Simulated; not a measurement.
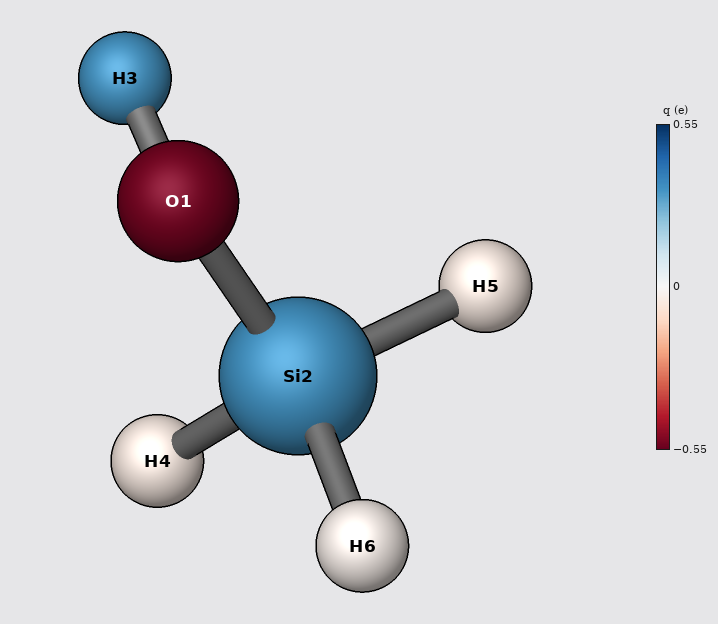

Atoms are coloured by their Mulliken charges. Computed geometry: PBE0-D4/def2-TZVP optimisation. Level of theory: RKS PBE0-D4/def2-TZVP.

**Which atom carries the highest charge (most positive or least negative)?**

Si2 (0.33 e).

**And the lowest?**

O1 (−0.53 e).

Give the Mulliken charges atom by atom.

```csv
atom,value (e)
O1,−0.53
Si2,0.33
H3,0.32
H4,−0.05
H5,−0.05
H6,−0.03
```

Mulliken values depend strongly on the basis set and can even reverse the polarity of a bond.

Time and hardware: the PBE0-D4/def2-TZVP relaxation behind this (6 atoms in its input) needed 3 s of wall time on 4 threads of AMD EPYC 7R13. The host was shared, and the program was a development build.
